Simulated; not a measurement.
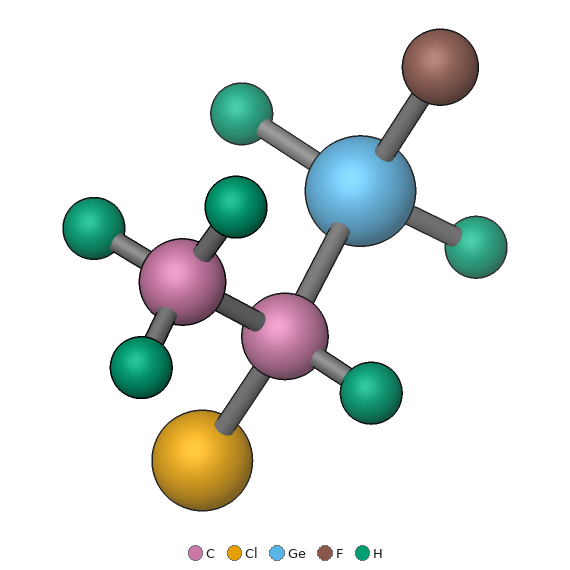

The geometry was computed by an optimisation with PBE0-D4/def2-TZVP. No frequency run is at hand to confirm it as a minimum.

Draw it as a skeletal formula.

SMILES: C[C@@H](Cl)[GeH2][F]

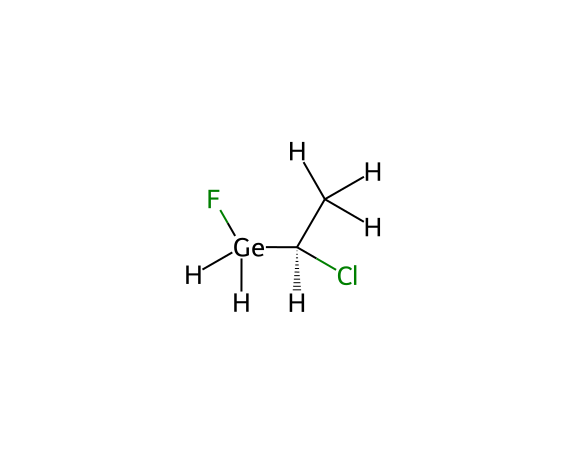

Timing: the PBE0-D4/def2-TZVP relaxation behind this took 14 s on one NVIDIA H100 GPU, with 2 threads of AMD EPYC 7R13. Shared host and GPU; development build.
